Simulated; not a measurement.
# Electron–phonon scattering in AlCu in the L11 ordering

Question: is the lattice of AlCu in the L11 ordering stable, and if so, what are its coupling constant and resistivity?

Method: DFT PBE, scalar-relativistic, plane waves, PAW, in the first sound run; inputs show where later runs differ.

The structure was built from a prototype and need not be the compound's stable phase.

**1. The starting structure**

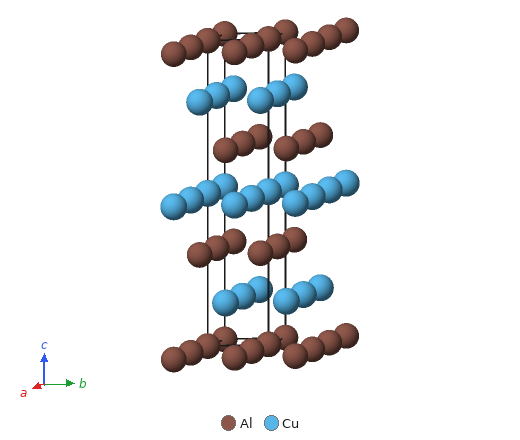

The starting structure, seen slightly off an axis (aluminium brown, copper blue). 3×2×1 cells are drawn. This picture shows the conventional cell, with its axes. Some periodic images of atoms are drawn too.

**2. Relaxation**

The structure is brought to rest under this functional.

Contents of input.yaml:

```yaml
crystal:
  lattice:
    - [3.8426, 1.9213, 1.9213]
    - [1.9213, 3.8426, 1.9213]
    - [1.9213, 1.9213, 3.8426]
  atoms:
    - { symbol: Al, position: [0.0, 0.0, 0.0] }
    - { symbol: Cu, position: [0.5, 0.5, 0.5] }
kpoints:
  mp_grid: { grid: [12, 12, 12] }
hamiltonian:
  xc: pbe
scf:
  occupations: { method: gaussian, width: 0.1 }
output:
  forces: true
  stress: true
  eigenvalues: true
  write_density: true
  write_potential: true
  elf: true
  volumetric_format: npy
relax:
  adjacent_minimum: "off"
  f_tol: 0.005
  max_steps: 80
  cell: { stress_tol: 0.05 }
```

Launch:

```sh
dft run input.yaml --threads 4 --pin off --max-ram 8192MiB --backend cpu --events-out ev --progress --plain --runs-dir out
```

Numbers of over 12 decimals in the logs are rounded to 6 here.

What it wrote:

```text
basis.fft_grid_basis auto: the FFT boxes are laid along the combinations [[1, -1, 0], [0, 1, 0], [0, -1, 1]] of the cell's own vectors, 2.717, 4.706 and 2.717 Å long. The dense box has 20×32×20 points. Along the cell's own vectors, as sized, it would have 32×32×32, 2.56 times as many. Of the 12 symmetry operations that the crystal satisfies within crystal.symmetry.tolerance (time reversal apart; of a slab, those that [...]
Engine: dft, aarch64-unknown-linux-gnu
Pseudopotentials: kind: paw
Pseudopotential: Al, paw, valence charge 3, recommended cutoff 420 eV (normal), Al.paw
Pseudopotential: Cu, paw, valence charge 19, recommended cutoff 420 eV (normal), Cu.paw
Functional definition: PBE
  parameter kappa = 0.804
  parameter beta = 0.066725
  exchange = pbe_x(kappa = kappa, mu = beta*pi^2/3)
  correlation = pbe_c(beta = beta)
Crystal: 2 atoms, lattice volume = 28.369 Å³
Basis set: ecut = 420 eV, 555 PW (Γ), FFT grids on a1−a2, a2, −a2+a3, exchange–correlation on 40×64×40 points (8 copies of the dense FFT grid, shifted against one another)
Bands: 15, of which v1, the nominal top of the filled ones, is band 11 counted from 1 (10 counted from 0)
Symmetry: 12 space group operations
Space group: R-3m (ITA 166), of the structure as read, at distance tolerance 3.0e-5 Å
k-points: 189 of 1728
Non-local potential: Al, projectors of the file, l = 0: 2, l = 1: 2, l = 2: 1
Non-local potential: Cu, projectors of the file, l = 0: 3, l = 1: 2, l = 2: 3, l = 3: 1
PAW form: soft (Blöchl's): semilocal exchange-correlation on the pseudo side does not see the compensation charge
PAW one-centre angular grid: Al, 110 points (default); XC on 64 Gauss nodes
PAW one-centre angular grid: Cu, 590 points (default); XC on 64 Gauss nodes
Initial density: superposition of atomic densities (neutral atoms: chi_scale 0, normalization atom), corrected by the library's trained network
Initial wavefunctions: pseudopotential atomic-orbital guess
Functional: x = pbe(κ = 0.804, μ = 0.219515), c = pbe(β = 0.066725)
SCF iter   1: F=—  HF=-7162.826853 eV  |F-HF|=—  |Δ(HF+E_count)|=         —  Δρ=1.65e-3  dr2=6.02e-4  ethr=1.77e-3  ⟨swp⟩=4.4  Hψ=12992  notcnv=0
preconditioner: auto → none  [metal: Δε(μ)=0.008 eV  Ē_g=9.263 eV  σ=0.100 eV  W_gap=0.05  n_scr=2 (ndim 8)  ℏωp=26.1 eV  f_vac=0.000  D(μ)=0.71/eV (n_scr^D=2)  sad-step TF]
SCF iter   2: F=—  HF=-7162.826786 eV  |F-HF|=—  |Δ(HF+E_count)|=   6.70e-5  Δρ=8.19e-4  dr2=2.54e-4  ethr=2.74e-6  ⟨swp⟩=2.0  Hψ=5636  notcnv=0
SCF iter   3: F=—  HF=-7162.826735 eV  |F-HF|=—  |Δ(HF+E_count)|=   5.07e-5  Δρ=2.04e-4  dr2=8.48e-6  ethr=1.15e-6  ⟨swp⟩=1.8  Hψ=3401  notcnv=0
SCF iter   4: F=—  HF=-7162.826762 eV  |F-HF|=—  |Δ(HF+E_count)|=   2.68e-5  Δρ=9.14e-5  dr2=1.40e-6  ethr=3.85e-8  ⟨swp⟩=2.0  Hψ=4009  notcnv=0
SCF iter   5: F=—  HF=-7162.826762 eV  |F-HF|=—  |Δ(HF+E_count)|=   3.73e-8  Δρ=3.68e-5  dr2=2.09e-7  ethr=6.36e-9  ⟨swp⟩=2.3  Hψ=4447  notcnv=0
SCF iter   6: F=-7162.826762 eV  HF=-7162.826762 eV  |F-HF|=2.74e-9  |Δ(HF+E_count)|=   1.10e-8  Δρ=7.35e-6  dr2=7.08e-9  ethr=4.55e-10  ⟨swp⟩=7.2  Hψ=15247  notcnv=0
SCF 1 converged in 6 iterations: F = -7162.826762 eV  dr2 = 7.08e-9
  greatest PAW one-centre occupation: 1.000 electrons in one spin orbital (limit 2), on the Cu atom at site 1 (counted from 0), in its partial waves of l = 0
relax step   1: F+E_penalty+E_count = -7162.82676198 eV  Δ(F+E_penalty+E_count) = +0.000e0 eV  max|allowed force component| = 5.385e-28 eV/Å  Δτ_max = 0.0000 Å  P = -3.059 GPa  Ω = 28.369 Å³  (6 SCF iters, dr2 threshold 1.00e-7 eV, accepted)
Crystal: 2 atoms, lattice volume = 27.676 Å³
Basis set: ecut = 420 eV, 537 PW (Γ), FFT grids on a1−a2, a2, −a2+a3, exchange–correlation on 40×64×40 points (8 copies of the dense FFT grid, shifted against one another)
Initial density: handed on by an earlier stage of this run
Initial wavefunctions: those handed on with the density
iter 1 solved again at ethr=1.77e-4 eV; its pass at ethr=3.10e-3 eV (dr2=3.89e-2 eV) is discarded
SCF iter   1: F=—  HF=-7162.898949 eV  |F-HF|=—  |Δ(HF+E_count)|=         —  Δρ=1.37e-2  dr2=3.90e-2  ethr=1.77e-4  ⟨swp⟩=1.5  Hψ=17948  notcnv=0
preconditioner: auto → none  [metal: Δε(μ)=0.005 eV  Ē_g=9.371 eV  σ=0.100 eV  W_gap=0.03  n_scr=2 (ndim 8)  ℏωp=26.4 eV  f_vac=0.000  D(μ)=0.66/eV (n_scr^D=2)]
SCF iter   2: F=—  HF=-7162.893210 eV  |F-HF|=—  |Δ(HF+E_count)|=   5.74e-3  Δρ=1.92e-3  dr2=1.21e-3  ethr=1.77e-4  ⟨swp⟩=2.2  Hψ=4212  notcnv=0
SCF iter   3: F=—  HF=-7162.892690 eV  |F-HF|=—  |Δ(HF+E_count)|=   5.20e-4  Δρ=1.55e-3  dr2=4.87e-4  ethr=5.50e-6  ⟨swp⟩=2.2  Hψ=4374  notcnv=0
SCF iter   4: F=—  HF=-7162.892613 eV  |F-HF|=—  |Δ(HF+E_count)|=   7.67e-5  Δρ=1.75e-4  dr2=3.70e-6  ethr=2.21e-6  ⟨swp⟩=2.0  Hψ=3764  notcnv=0
SCF iter   5: F=—  HF=-7162.892603 eV  |F-HF|=—  |Δ(HF+E_count)|=   1.06e-5  Δρ=4.93e-5  dr2=2.69e-7  ethr=1.68e-8  ⟨swp⟩=2.2  Hψ=4159  notcnv=0
SCF iter   6: F=-7162.892603 eV  HF=-7162.892603 eV  |F-HF|=1.42e-8  |Δ(HF+E_count)|=   1.22e-7  Δρ=7.63e-6  dr2=8.66e-9  ethr=9.09e-10  ⟨swp⟩=8.9  Hψ=20256  notcnv=0
SCF 2 converged in 6 iterations: F = -7162.892603 eV  dr2 = 8.66e-9
relax step   2: F+E_penalty+E_count = -7162.89260279 eV  Δ(F+E_penalty+E_count) = -6.584e-2 eV  max|allowed force component| = 1.353e-28 eV/Å  Δτ_max = 0.0000 Å  P = -0.846 GPa  Ω = 27.676 Å³  energy of the carried Pulay correction = +3.051e-4 eV  (6 SCF iters, dr2 threshold 2.00e-7 eV, accepted)
Crystal: 2 atoms, lattice volume = 27.427 Å³
Basis set: ecut = 420 eV, 541 PW (Γ), FFT grids on a1−a2, a2, −a2+a3, exchange–correlation on 40×64×40 points (8 copies of the dense FFT grid, shifted against one another)
iter 1 solved again at ethr=4.33e-5 eV; its pass at ethr=3.10e-3 eV (dr2=9.53e-3 eV) is discarded
SCF iter   1: F=—  HF=-7162.909892 eV  |F-HF|=—  |Δ(HF+E_count)|=         —  Δρ=7.74e-3  dr2=9.59e-3  ethr=4.33e-5  ⟨swp⟩=1.9  Hψ=20898  notcnv=0
preconditioner: auto → none  [metal: Δε(μ)=0.056 eV  Ē_g=9.534 eV  σ=0.100 eV  W_gap=0.31  n_scr=2 (ndim 8)  ℏωp=26.5 eV  f_vac=0.000  D(μ)=0.46/eV (n_scr^D=2)]
SCF iter   2: F=—  HF=-7162.908315 eV  |F-HF|=—  |Δ(HF+E_count)|=   1.58e-3  Δρ=1.59e-3  dr2=3.68e-4  ethr=4.33e-5  ⟨swp⟩=2.2  Hψ=4226  notcnv=0
SCF iter   3: F=—  HF=-7162.908154 eV  |F-HF|=—  |Δ(HF+E_count)|=   1.61e-4  Δρ=9.82e-4  dr2=1.57e-4  ethr=1.67e-6  ⟨swp⟩=2.1  Hψ=4710  notcnv=0
SCF iter   4: F=—  HF=-7162.908142 eV  |F-HF|=—  |Δ(HF+E_count)|=   1.18e-5  Δρ=6.00e-5  dr2=4.91e-7  ethr=7.13e-7  ⟨swp⟩=1.4  Hψ=3273  notcnv=0
SCF iter   5: F=—  HF=-7162.908143 eV  |F-HF|=—  |Δ(HF+E_count)|=   9.15e-7  Δρ=4.57e-5  dr2=2.73e-7  ethr=2.23e-9  ⟨swp⟩=2.7  Hψ=6122  notcnv=0
SCF iter   6: F=-7162.908143 eV  HF=-7162.908143 eV  |F-HF|=1.41e-8  |Δ(HF+E_count)|=   8.11e-8  Δρ=9.51e-6  dr2=1.11e-8  ethr=9.09e-10  ⟨swp⟩=10.0  Hψ=22064  notcnv=0
SCF 3 converged in 6 iterations: F = -7162.908143 eV  dr2 = 1.11e-8
relax step   3: F+E_penalty+E_count = -7162.90814320 eV  Δ(F+E_penalty+E_count) = -1.554e-2 eV  max|allowed force component| = 4.038e-28 eV/Å  Δτ_max = 0.0000 Å  P = +1.133 GPa  Ω = 27.427 Å³  energy of the carried Pulay correction = +3.930e-4 eV  (6 SCF iters, dr2 threshold 2.00e-7 eV, accepted)
[...]
relax step   4: F+E_penalty+E_count = -7162.91403849 eV  Δ(F+E_penalty+E_count) = -5.895e-3 eV  max|allowed force component| = 1.262e-28 eV/Å  Δτ_max = 0.0000 Å  P = -0.370 GPa  Ω = 27.689 Å³  energy of the carried Pulay correction = +2.783e-4 eV  (6 SCF iters, dr2 threshold 2.00e-7 eV, accepted)
[...]
relax step   5: F+E_penalty+E_count = -7162.91426991 eV  Δ(F+E_penalty+E_count) = -2.314e-4 eV  max|allowed force component| = 1.157e-28 eV/Å  Δτ_max = 0.0000 Å  P = +0.010 GPa  Ω = 27.603 Å³  energy of the carried Pulay correction = +3.179e-4 eV  (6 SCF iters, dr2 threshold 2.00e-7 eV, accepted)
Basis set: ecut = 420 eV, 541 PW (Γ), FFT grids on a1−a2, a2, −a2+a3, exchange–correlation on 40×60×40 points (8 copies of the dense FFT grid, shifted against one another)
Initial wavefunctions: pseudopotential atomic-orbital guess (no wavefunctions were taken with the density)
iter 1 solved again at ethr=1.23e-8 eV; its pass at ethr=3.10e-3 eV (dr2=2.71e-6 eV) is discarded
SCF iter   1: F=—  HF=-7162.913800 eV  |F-HF|=—  |Δ(HF+E_count)|=         —  Δρ=5.70e-4  dr2=2.59e-6  ethr=1.23e-8  ⟨swp⟩=3.0  Hψ=20924  notcnv=0
preconditioner: auto → none  [metal: Δε(μ)=0.066 eV  Ē_g=9.508 eV  σ=0.100 eV  W_gap=0.36  n_scr=2 (ndim 8)  ℏωp=26.4 eV  f_vac=0.000  D(μ)=0.52/eV (n_scr^D=2)]
SCF iter   2: F=—  HF=-7162.914034 eV  |F-HF|=—  |Δ(HF+E_count)|=   2.34e-4  Δρ=2.93e-4  dr2=1.28e-6  ethr=1.18e-8  ⟨swp⟩=2.0  Hψ=3986  notcnv=0
SCF iter   3: F=—  HF=-7162.914101 eV  |F-HF|=—  |Δ(HF+E_count)|=   6.67e-5  Δρ=6.68e-5  dr2=4.75e-7  ethr=5.82e-9  ⟨swp⟩=2.0  Hψ=3988  notcnv=0
SCF iter   4: F=—  HF=-7162.914102 eV  |F-HF|=—  |Δ(HF+E_count)|=   9.35e-7  Δρ=1.16e-5  dr2=2.88e-9  ethr=2.16e-9  ⟨swp⟩=2.0  Hψ=4037  notcnv=0
SCF iter   5: F=—  HF=-7162.914102 eV  |F-HF|=—  |Δ(HF+E_count)|=   1.05e-7  Δρ=6.92e-7  dr2=8.90e-11  ethr=1.31e-11  ⟨swp⟩=2.3  Hψ=4361  notcnv=0
SCF iter   6: F=-7162.914102 eV  HF=-7162.914102 eV  |F-HF|=2.73e-12  |Δ(HF+E_count)|=  1.18e-11  Δρ=8.57e-8  dr2=1.15e-12  ethr=1.00e-12  ⟨swp⟩=5.1  Hψ=11309  notcnv=0
SCF 6 converged in 6 iterations: F = -7162.914102 eV  dr2 = 1.15e-12
relax step   6: F+E_penalty+E_count = -7162.91410179 eV  Δ(F+E_penalty+E_count) = +1.681e-4 eV  max|allowed force component| = 1.168e-28 eV/Å  Δτ_max = 0.0000 Å  P = +0.024 GPa  Ω = 27.603 Å³  stress off target by 4.11e-2 GPa  SCF on the basis re-selected at this cell (its energy is not comparable with the rows above)  (6 SCF iters)
basis re-selected at this cell: Δ(F+E_penalty+E_count) = +1.681e-4 eV, ΔP = +0.014 GPa vs the last step (what re-selecting the basis moved, of the pressure what is left beyond the Pulay correction that the steps carried, after the strain that the cell walked since its last selection, with what the two solves' SCF thresholds leave and, on support functions, any second-order correction that the steps lacked; it is no measure of the basis error at this ecutwfc). The dense FFT grid was sized anew with the basis: this SCF ran on 20×30×20 points, the steps before it on 20×32×20, so part of this shift can come from that change (see relax.cell in the input reference). [rest of the remark cut]
SCF converged after 6 iterations
Free energy (F): -7162.914102 eV
Harris-Foulkes:  -7162.914102 eV  (|F-HF|=2.73e-12)
Internal energy: -7162.911507 eV  (E = F + TS)
E sigma→0 (E₀):  -7162.912804 eV
Entropy (-TS):   -0.002595 eV (-1.297 meV/atom)
Fermi energy:    12.059887 eV
--- Per-component energies (eV) ---
  E_band       = -437.512022
  E_kinetic    = 323.242782
  E_local      = -5502.565582  (includes V_loc(G=0)·N_el)
  E_nonlocal   = 398.745411
  E_hartree    = 2471.063771
  E_xc         = -129.688344
  E_vxc        = -145.048997  (∫ρ·V_xc dr)
  E_paw        = -2129.423956  (= ΣΔE_a)
  E_vpaw       = -454.013545  (= ΣTr[D̂ρ^β])
  E_aug_tail   = 0.000278  (compensation charges beyond the density's cutoff)
  E_ewald      = -2594.285867
  E_smearing   = -0.002595  (= −TS)
  E_closure    = 0.000000  (closes the sum)
  Σ components = -7162.914102   (vs F -7162.914102, Δ=0.00e0)
--- Forces (eV/Å), atoms counted from 1 ---
  atom   1  Al     0.00000000     0.00000000     0.00000000
  atom   2  Cu    -0.00000000     0.00000000     0.00000000
  max |Σ_I F_I| component: 2.38e-28 eV/Å
--- Stress (GPa, compression-positive) ---
        0.024466      -0.016616      -0.016616
       -0.016616       0.024466      -0.016616
       -0.016616      -0.016616       0.024466
  P = ⅓ Tr σ = 0.0245 GPa (0.245 kbar)
--- Band table (eV; the first three rows and the last of 189) ---
  k-point 0: bands = [... 7 lower, 8.7142, 9.0564, 9.0564, 9.5179, 12.6719, 25.4802, 25.4802, 25.4853]
  k-point 1: bands = [... 7 lower, 8.7568, 8.7673, 9.0424, 9.9565, 12.8348, 22.7066, 24.0081, 25.5365]
  k-point 2: bands = [... 7 lower, 8.6006, 8.9095, 9.0104, 10.5980, 13.3569, 19.5462, 22.8365, 23.8956]
  k-point 188: bands = [... 7 lower, 8.7122, 8.7122, 9.0810, 9.0810, 20.0012, 22.7279, 24.4948, 24.4948]
--- Relaxed structure (5 steps of the walk, 5 accepted, 1 SCFs on fresh bases) ---
  F+E_penalty+E_count = -7162.91410179 eV   max|allowed force component| = 1.168e-28 eV/Å   (the final SCF, on the basis selected at the relaxed cell)
  cell:  # Å, volume = 27.6035 Å³
    - [3.686442, 1.717720, 1.717720]
    - [1.717720, 3.686442, 1.717720]
    - [1.717720, 1.717720, 3.686442]
  atoms:
    - { symbol: Al, position: [0, 0, 0] }
    - { symbol: Cu, position: [0.500000, 0.500000, 0.500000] }
```

It took 7.7 s on 4 threads of Arm Neoverse V2, shared host; peak memory 0.39 GiB; 28 s of CPU time.

The steps of the relaxation:

| step | energy less that of the first step (eV) | largest force component (eV/Å) | pressure (GPa) | volume (Å³) |
| --- | --- | --- | --- | --- |
| 1 | 0.0000 | 0.0000 | -3.06 | 28.37 |
| 2 | -0.0658 | 0.0000 | -0.85 | 27.68 |
| 3 | -0.0814 | 0.0000 | 1.13 | 27.43 |
| 4 | -0.0873 | 0.0000 | -0.37 | 27.69 |
| 5 | -0.0875 | 0.0000 | 0.01 | 27.60 |
| 6* | -0.0873 | 0.0000 | 0.02 | 27.60 |

Relaxation steps marked * repeat the geometry before them on a plane-wave basis chosen anew for their cell, so energy and pressure can jump there.

Forces are held to the 12 operations that the run works with; a distortion that breaks them can't arise in this run.

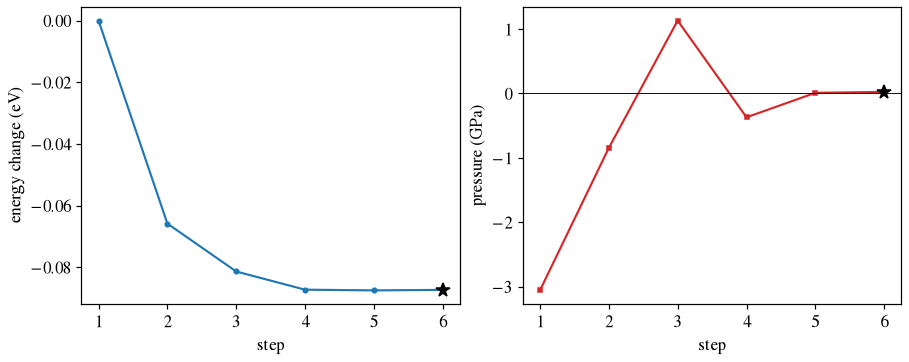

Energy and pressure along the relaxation. Stars mark steps on a basis chosen anew.

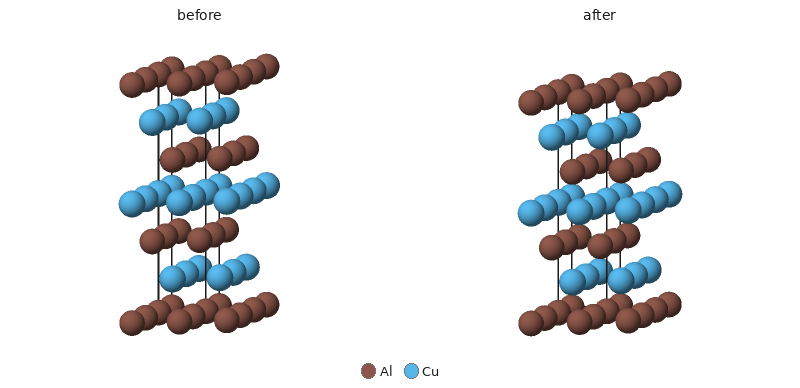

The structure before and after the relaxation, drawn at the same scale.

| conventional cell, symmetrised | before | after | change |
| --- | --- | --- | --- |
| a (Å) | 2.717 | 2.784 | +2.5 % |
| b (Å) | 2.717 | 2.784 | +2.5 % |
| c (Å) | 13.311 | 12.335 | -7.3 % |
| volume (Å³/atom) | 14.18 | 13.80 | -2.7 % |

The relaxed structure:

```xyz
2
Lattice="3.6864 1.7177 1.7177 1.7177 3.6864 1.7177 1.7177 1.7177 3.6864" Properties=species:S:1:pos:R:3 pbc="T T T"
Al    0.0000    0.0000    0.0000
Cu    3.5609    3.5609    3.5609
```

Numbers from this step:

| Property | Result |
| --- | --- |
| pressure | 0.02447 GPa |
| volume per atom | 13.80 Å³ |
| metallic on mesh | yes |
| gap on the k-mesh | 0 eV |

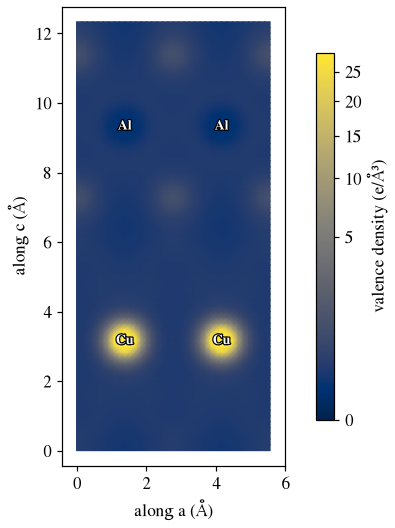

Valence density in the ac plane of the conventional cell at fractional y = 0.000, with atoms of Al and Cu within 0.2 Å of it. It is the smooth field of the valence electrons, not physical close to the nuclei. The map starts off the cell's origin, so that atoms lie inside it. The colour scale is stretched toward low values.

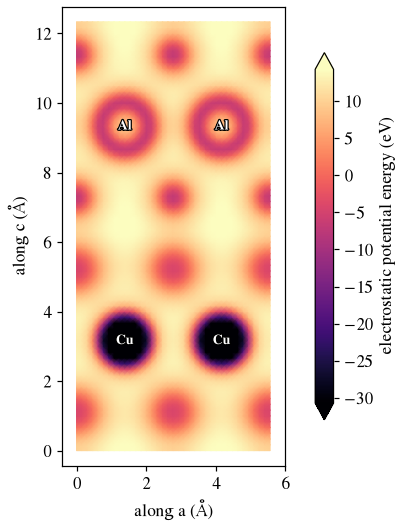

Electrostatic potential energy in the ac plane of the conventional cell at fractional y = 0.000, with atoms of Al and Cu within 0.2 Å of it. With pseudopotentials it is smooth inside the atoms' cores, unlike the true potential. The map starts off the cell's origin, so that atoms lie inside it.

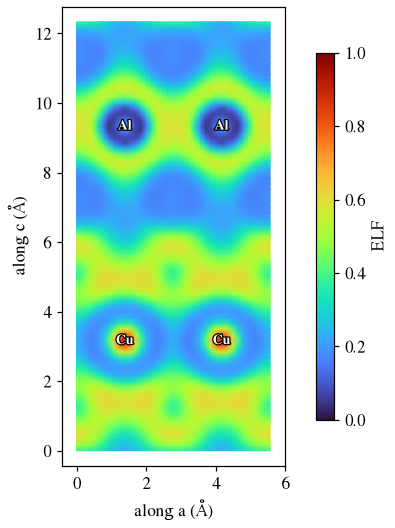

ELF in the ac plane of the conventional cell at fractional y = 0.000, with atoms of Al and Cu within 0.2 Å of it. It is the smooth field of the valence electrons, not physical close to the nuclei. The map starts off the cell's origin, so that atoms lie inside it.

The largest force is now zero by symmetry and the largest stress component 0.024 GPa.

**3. Tight relaxation**

No force is left; the cell is relaxed once more with another smearing and tight thresholds.

Contents of input.yaml:

```yaml
crystal:
  lattice:
    - [3.6864419633, 1.7177202726, 1.7177202726]
    - [1.7177202726, 3.6864419633, 1.7177202726]
    - [1.7177202726, 1.7177202726, 3.6864419633]
  atoms:
    - { symbol: Al, position: [0.0, 0.0, 0.0] }
    - { symbol: Cu, position: [0.5, 0.5, 0.5] }
kpoints:
  mp_grid: { grid: [12, 12, 12] }
hamiltonian:
  xc: pbe
scf:
  occupations: { method: methfessel_paxton, width: 0.2 }
output:
  forces: true
  stress: true
  eigenvalues: true
relax:
  adjacent_minimum: "off"
  f_tol: 0.001
  max_steps: 60
  cell: { stress_tol: 0.01 }
```

What it wrote:

```text
[the first part of the log is left out]
  E_hartree    = 2471.063988
  E_xc         = -129.687908
  E_vxc        = -145.048510  (∫ρ·V_xc dr)
  E_paw        = -2129.426593  (= ΣΔE_a)
  E_vpaw       = -454.018564  (= ΣTr[D̂ρ^β])
  E_aug_tail   = 0.000278  (compensation charges beyond the density's cutoff)
  E_ewald      = -2594.285867
  E_smearing   = 0.001281  (= −TS)
  E_closure    = 0.000000  (closes the sum)
  Σ components = -7162.912120   (vs F -7162.912120, Δ=0.00e0)
[...]
--- Stress (GPa, compression-positive) ---
        0.008354      -0.000766      -0.000766
       -0.000766       0.008354      -0.000766
       -0.000766      -0.000766       0.008354
  P = ⅓ Tr σ = 0.0084 GPa (0.084 kbar)
--- Band table (eV; the first three rows and the last of 189) ---
[...]
--- Relaxed structure (1 steps of the walk, 1 accepted, 1 SCFs on fresh bases) ---
[...]
cell:  # Å, volume = 27.6035 Å³
    - [3.6864419633, 1.7177202726, 1.7177202726]
    - [1.7177202726, 3.6864419633, 1.7177202726]
    - [1.7177202726, 1.7177202726, 3.6864419633]
  atoms:
    - { symbol: Al, position: [0.0, 0.0, 0.0] }
    - { symbol: Cu, position: [0.500000, 0.500000, 0.500000] }
```

The job ended after 2.4 s (4 threads; peak memory 0.38 GiB; 8.5 s of CPU time).

Little changed from the start: no atom moved by 0.005 Å and no cell edge by 0.1 %.

This step gave:

```
pressure : 0.008354 GPa
```

The largest force is now zero by symmetry and the largest stress component 0.0084 GPa, small enough for phonons.

(Continued in part 2 of 5.)

[Logs are printed without paths, hosts, clocks, repeated set-up lines and the standing remarks that a program may print on its own settings, such as how far it seeks lower states.]

[Hosts, paths, dates, database ids (printed as entryN), source tags and the programs' standing remarks are cut or masked in the printed files.]
